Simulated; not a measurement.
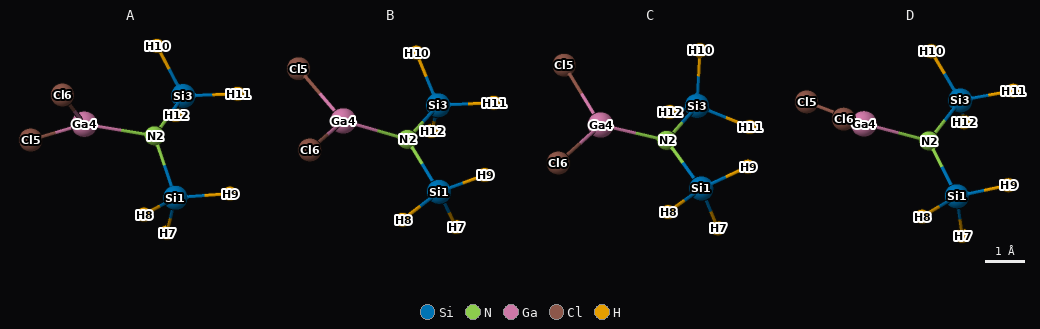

4 geometries from one relaxation of GaSi2NH6Cl2, in shuffled order. Style: ball-and-stick. Shown at a tilt.

The start comes from GFN2-xTB.

These are results of an electronic-structure code, RKS PBE0-D4/def2-TZVP, not measurements. (force threshold 0.005 eV/Å; at most 150 steps)

Order the frames from highest to lowest energy.

A, D, B, C. They are steps 0, 7, 12, 37, at +0.337 eV, +0.118 eV, +0.022 eV relative to the last. The atom that moves furthest after the best rigid fit is Cl5 (2.02 Å). Largest moves by element: Cl 2.02 Å, H 1.15 Å, Si 0.41 Å, N 0.29 Å, Ga 0.10 Å. Near-neighbour distances that change, for instance: N2–Ga4 1.877 → 1.820 Å, Ga4–Cl5 2.083 → 2.126 Å, Ga4–Cl6 2.076 → 2.117 Å, Si1–H9 1.462 → 1.487 Å. Among the angles between lasting bonds that change: Si1–N2–Ga4 115.1° → 122.6°, N2–Ga4–Cl6 117.4° → 124.0°, N2–Si3–H10 104.9° → 111.4°. Among other motions, groups turn about N2–Ga4 by about 80°, Si1–N2 by about 20°. Over 36 accepted moves (37 points after the start) the energy falls by 0.337 eV. Largest force component: 1.2 eV/Å at the start, 0.0012 eV/Å at the end. The line search rejected the trial step at point 26 of the run, counted from 0. The forces were under the threshold at step 31 (counted from 0), but the run went on from there. Cost: 5.6 min on 4 threads of Arm Neoverse V2 (shared host).
